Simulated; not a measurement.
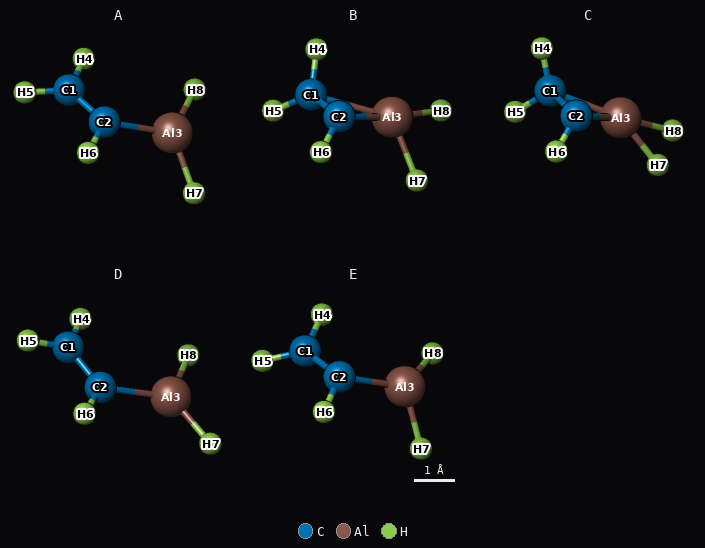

5 geometries from one relaxation of C₂H₅Al, in shuffled order. The picture is a ball-and-stick view, seen from a free direction.

All numbers below come from an electronic-structure code, RKS PBE-D4/def2-SVP. Set-up: force threshold 0.03 eV/Å; at most 250 steps.

Q: Order the frames from highest to lowest energy.

A: C, B, E, A, D. They are steps 0, 3, 6, 8, 13, at +4.776 eV, +2.249 eV, +0.576 eV, +0.151 eV relative to the last. The largest move after the best rigid fit is that of H5, 1.31 Å. Largest moves by element: H 1.31 Å, C 0.78 Å, Al 0.72 Å. Among the contacts that change: C1–Al3 1.905 → 2.887 Å, C1–C2 1.585 → 1.355 Å, Al3–H7 1.520 → 1.603 Å, C2–Al3 1.905 → 1.954 Å. Bonds break, among them: C1–Al3 (1.91 → 2.89 Å). Among the angles between lasting bonds that change: H7–Al3–H8 43.4° → 120.8°, C1–C2–Al3 65.4° → 120.4°, C2–Al3–H8 155.4° → 117.1°. The energy falls by 4.776 eV in 13 geometry steps. Largest force component: 2.2 eV/Å at the start, 0.025 eV/Å at the end.

Run time: the run behind this (8 atoms in its input) took 13 s of wall time on 2 threads of Intel Xeon 6975P-C. Command: `dft run in.yaml --threads 2 --pin off --events-out ev --progress --plain --max-ram 4352MiB`. The host was shared, and the program was a development build.
